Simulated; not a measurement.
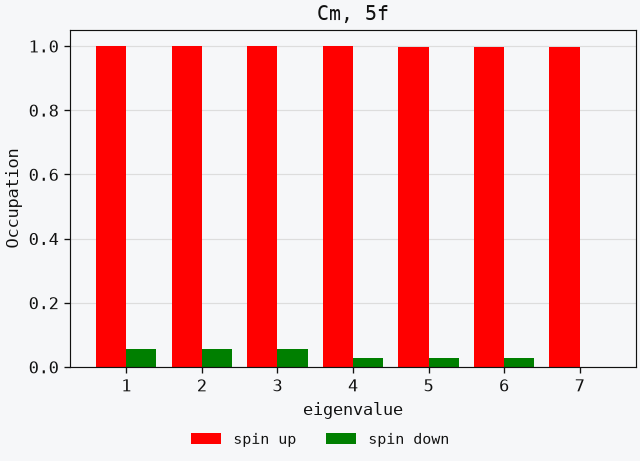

Eigenvalues of the local occupation matrix of the f shell (Löwdin-orthogonalised atomic projectors).

Input of the run:

```
crystal:
  lattice:
    - [6.1495395414, 0.0, 0.0]
    - [0.0, 6.1495395414, 0.0]
    - [0.0, 0.0, 6.1495395414]
  atoms:
    - { symbol: Cm, position: [0.0, 0.0, 0.0], spin: 7.39 }
    - { symbol: I, position: [0.5, 0.0, 0.0] }
    - { symbol: I, position: [0.0, 0.0, 0.5] }
    - { symbol: I, position: [0.0, 0.5, 0.0] }
basis:
  ecutwfc: 420
  ecutrho_ratio: 4
kpoints:
  mp_grid: { grid: [4, 4, 4] }
  band_path:
    path:
      - [[0.0, 0.0, 0.0], [0.0, 0.5, 0.0], [0.5, 0.5, 0.0], [0.0, 0.0, 0.0], [0.5, 0.5, 0.5], [0.0, 0.5, 0.0]]
      - [[0.5, 0.5, 0.5], [0.5, 0.5, 0.0]]
    npoints: 14
hamiltonian:
  xc: pbe
scf:
  occupations: { method: gaussian, width: 0.05 }
  lower_state_search: "off"
  n_extra_bands: 21
output:
  forces: true
  stress: true
  eigenvalues: true
  populations: true
  hubbard: { sites: [{ species: Cm, l: f }] }
  dos: { projected: true, de: 0.02, nscf_kmesh: { grid: [6, 6, 6] } }
  bader: true
  write_density: true
  write_potential: true
  elf: true
  volumetric_format: npy
magnetization:
  spin_polarized: true
checkpoint:
  read: start.run
  write: ck
  compress: false
  write_wavefunctions: false
  write_every: 100000
```

Launched with:
```bash
dft run input.yaml --threads 2 --pin off --max-ram 3072MiB --backend cpu --events-out ev --progress --plain --runs-dir out
```

What configuration do these occupations show?

Answer. Counting eigenvalues over 0.6 as filled, Cm has 7 filled f states (f⁷), 7 up and 0 down; the eigenvalues sum to 7.2. The small eigenvalues come from mixing with neighbours' orbitals.

The run may have settled in a state above the lowest, so this need not be the ground state. The structure was built from a prototype or by substitution, so it need not be a known phase. Spin-orbit coupling is left out, which matters for Cm.

Time and hardware: a run of the calculation behind this (4 atoms in its input, 3 SCF iterations) took 48 s on 2 threads of Arm Neoverse V2, with a peak memory of 1.2 GiB. The host was shared with other jobs. The program was a development build.
